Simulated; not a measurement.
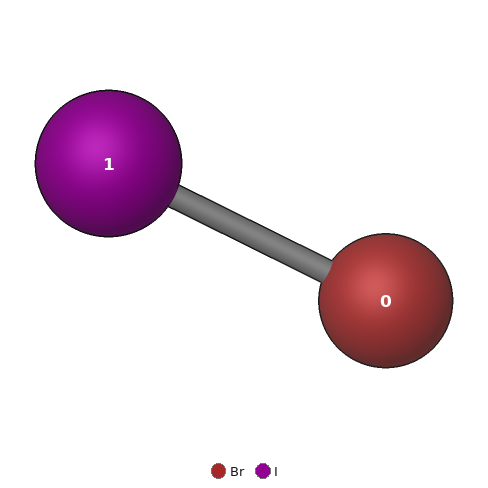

Starting geometry of the run. Atoms are numbered from 0, in the order of the input.

The calculation was set up as follows.

```yaml
crystal:
  periodic: [false, false, false]
  atoms:
    - {symbol: Br, position_ang: [-0.000000, 0.000000, -0.002925]}
    - {symbol: I, position_ang: [0.000000, -0.000000, 2.460895]}
basis:
  gaussian: {orbitals: def2-SVP}
hamiltonian: {xc: {name: revPBE}, dispersion: d3bjatm}
md: {timestep: 0.5 fs, n_steps: 30, ensemble: nvt_nose_hoover, temperature: 700, initial_velocities: maxwell_boltzmann, seed: 982}
```

Command:

```sh
dft run in.yaml --threads 4 --pin off --events-out ev --progress --plain --max-ram 10444MiB
```

What the program printed (its end):

```
mean field -78133.87409571 eV, -2871.3669119755 hartree, gradient 6.1e-5 eV, S^2 0.000000; 1 other end points of the search recorded, 0 dependent functions left out
the calculation of the forces begins
reference -78133.87412341 eV, -2871.3669129931 hartree; 30, 30 occupied and 28, 28 virtual orbitals, 661 factors
md step    30: t =    15.00 fs  T =  1318.0 K  F+E_penalty+E_count = -78133.96270819 eV  E_kin = 0.056787 eV  conserved = -78133.90541293 eV  (25 SCF iters)
Total energy: -78133.96273588 eV, -2871.3701694414 hartree
Atom 0 at     0.000000    -0.000000    -0.042535 Å, force    -0.000000     0.000000    -0.015968 eV/Å
Atom 1 at    -0.000000     0.000000     2.485835 Å, force    -0.000000    -0.000000     0.015968 eV/Å
Dipole moment:    -0.000000     0.000000     0.170766 e Å
```

Self-consistency was reached.

Timing: the calculation behind this (2 atoms in its input) needed 7.5 s (wall time) on 4 threads of Arm Neoverse V2. The host was shared with other jobs. The program was a development build.
